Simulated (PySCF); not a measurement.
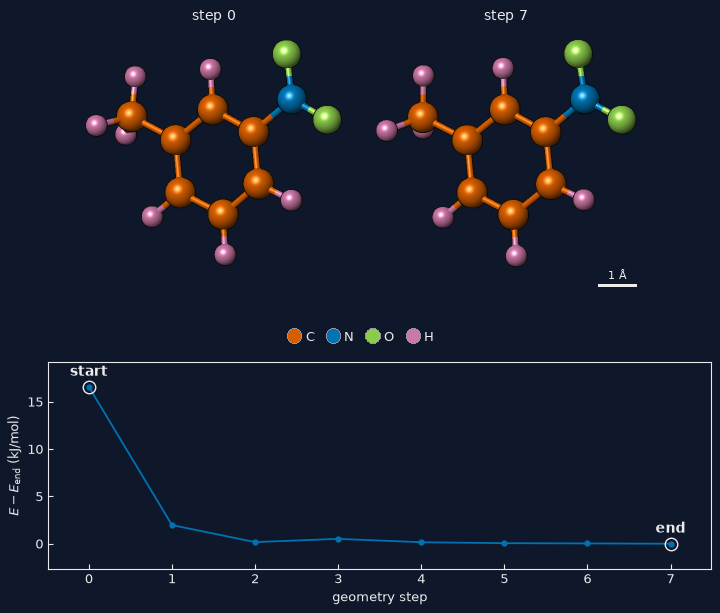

First and last geometry of a relaxation of C7H7NO2, with the history of the run. A ball-and-stick model, seen from a free direction.

The start comes from GFN2-xTB. Its atoms were then displaced at random by about 0.01 Å.

These are results of PBE0-D3(BJ)/def2-SVP geometry optimisation, gas phase (PySCF 2.14.0, density-fitted response routines), not measurements. 

**Read the history and describe the run.**

It converged. After 7 geometry steps the energy has fallen by 16.6 kJ/mol. An H atom moves most after the best rigid fit: 0.23 Å. Largest moves by element: H 0.23 Å, O 0.11 Å, C 0.05 Å, N 0.04 Å. Near-neighbour distances that change, for instance: C–C 1.434 → 1.393 Å, C–H 1.061 → 1.098 Å, C–C 1.358 → 1.392 Å, C–H 1.125 → 1.101 Å. Bond angles that change, for instance: H–C–H 103.3° → 107.1°, C–C–H 122.9° → 119.7°, C–C–H 117.2° → 120.0°.

```tsv
step	E − E(0), kJ/mol
0	0.00
1	-14.61
2	-16.41
3	-16.06
4	-16.42
5	-16.52
6	-16.55
7	-16.58
```

Cost: the PBE0-D3(BJ)/def2-SVP geometry optimisation behind this (17 atoms in its input) took 1.7 min of wall time on one thread of Intel Xeon Platinum 8488C, with a peak memory of 0.73 GiB. The host was shared, so the time is rough.
